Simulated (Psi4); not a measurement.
# Run report: Si2H6O, property calculation

Si2H6O, SMILES [SiH3]O[SiH3], set up with PBE/def2-TZVP, RKS (Psi4 1.11).

The geometry comes from this level: PBE0-D4/def2-TZVP.

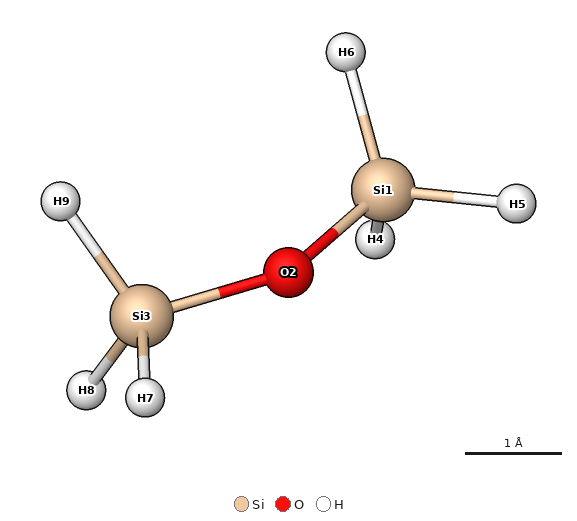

The structure as given in the input (ball-and-stick view, seen at a tilt; atoms are numbered from 1 in the order of the input).

## Input (job.py)
```python
import psi4

psi4.set_memory('1600 MB')
psi4.set_num_threads(1)
psi4.core.set_output_file('h6osi2.out', False)

mol = psi4.geometry("""
0 1
Si    -1.34225357     1.98923910    -1.73764097
O      0.80417295     0.17194618    -0.46370100
Si     1.46561489    -1.96306640     1.66626601
H     -3.37745081     0.42817415    -2.88307956
H     -0.11459299     3.53836099    -3.72317621
H     -2.46830357     3.67128433     0.21038321
H      4.20326113    -2.53814785     1.51179980
H     -0.01759335    -4.30026077     1.18822199
H      0.84714532    -0.99752973     4.23092672
units bohr
symmetry c1
""")

psi4.set_options({
    'reference': 'rks',
    'puream': True,
    'scf_type': 'df',
    'dft_radial_points': 99,
    'dft_spherical_points': 590,
    'df_basis_scf': 'cc-pvdz-jkfit',
})

energy_value, wavefunction = psi4.energy("pbe/def2-TZVP", return_wfn=True)
psi4.oeprop(wavefunction, "DIPOLE", "QUADRUPOLE", "MULLIKEN_CHARGES", "LOWDIN_CHARGES")
print(f'total energy {energy_value:.8f} hartree = {energy_value * 27.211386:.5f} eV')
```

Launch command:
```bash
python job.py
```

## Output
```
=> Loading Basis Set <=

    Name: DEF2-TZVP
    Role: ORBITAL
    Keyword: BASIS

         ---------------------------------------------------------
                                   SCF
                              RKS Reference
                        1 Threads,   1525 MiB Core
         ---------------------------------------------------------

  ==> Geometry <==

    Molecular point group: c1
    Full point group: C1

    Geometry (in Bohr), charge = 0, multiplicity = 1:

       Center              X                  Y                   Z               Mass
    ------------   -----------------  -----------------  -----------------  -----------------
         SI          -1.539433061689     1.947149263585    -1.623859762252    27.976926534650
         O            0.606993458311     0.129856343585    -0.349919792252    15.994914619570
         SI           1.268435398311    -2.005156236415     1.780047217748    27.976926534650
         H           -3.574630301689     0.386084313585    -2.769298352252     1.007825032230
         H           -0.311772481689     3.496271153585    -3.609395002252     1.007825032230
         H           -2.665483061689     3.629194493585     0.324164417748     1.007825032230
         H            4.006081638311    -2.580237686415     1.625581007748     1.007825032230
         H           -0.214772841689    -4.342350606415     1.302003197748     1.007825032230
         H            0.649965828311    -1.039619566415     4.344707927748     1.007825032230

  Running in c1 symmetry.

  Rotational constants: A =      1.17031  B =      0.09971  C =      0.09820 [cm^-1]
  Rotational constants: A =  35084.94303  B =   2989.26809  C =   2943.99545 [MHz]
  Nuclear repulsion =  159.419028903609188

  Charge       = 0
  Multiplicity = 1
  Electrons    = 42
  Nalpha       = 21
  Nbeta        = 21

  ==> Algorithm <==

  SCF Algorithm Type is DF.
  DIIS enabled.
  MOM disabled.
  Fractional occupation disabled.
  Guess Type is SAD.
  Energy threshold   = 1.00e-06
  Density threshold  = 1.00e-06
  Integral threshold = 1.00e-12

  ==> Primary Basis <==

  Basis Set: DEF2-TZVP
    Blend: DEF2-TZVP
    Number of shells: 61
    Number of basis functions: 141
    Number of Cartesian functions: 156
    Spherical Harmonics?: true
    Max angular momentum: 3

  ==> DFT Potential <==

   => LibXC <=

    Version 7.1.2

   => Composite Functional: PBE <=

    PBE GGA Exchange-Correlation Functional

    Deriv               =              1
    GGA                 =           TRUE
    Meta                =          FALSE

    Exchange Hybrid     =          FALSE
    MP2 Hybrid          =          FALSE

   => Exchange Functionals <=

    1.0000     XC_GGA_X_PBE

   => Correlation Functionals <=

    1.0000     XC_GGA_C_PBE

   => LibXC Density Thresholds  <==

    XC_GGA_C_PBE:  1.00E-12
    XC_GGA_X_PBE:  1.00E-15

   => Molecular Quadrature <=

    Radial Scheme          =       TREUTLER
    Pruning Scheme         =           NONE
    Nuclear Scheme         =       TREUTLER

    Blocking Scheme        =         OCTREE
    BS radius alpha        =              1
    Pruning alpha          =              1
    Radial Points          =             99
    Spherical Points       =            590
    Total Points           =         500078
    Total Blocks           =           3572
    Max Points             =            256
    Max Functions          =            138
    Weights Tolerance      =       1.00E-15

   => Loading Basis Set <=

    Name: CC-PVDZ-JKFIT
    Role: JKFIT
    Keyword: DF_BASIS_SCF

  ==> Integral Setup <==

  DFHelper Memory: AOs need 0.067 GiB; user supplied 0.067 GiB.
  SCF_SUBTYPE=INCORE selected. In-core MEM_DF algorithm will be used.
  Using in-core AOs.
```

## Outcome

```csv
quantity,value
outcome,refused by the program
hardware,"1 thread of AMD EPYC (Zen 5), 16 GiB of memory available, shared host"
```

## Diagnosis

The program refused the input: “Fatal Error: DFHelper: not enough memory for (p shell) AO blocking! required memory: 0.0667194 [GiB].”

Timing: the Psi4 run behind this (9 atoms in its input) lasted 1.2 s of wall time on one thread of AMD EPYC 9R45 (Zen 5). The machine was shared, so the time is rough.
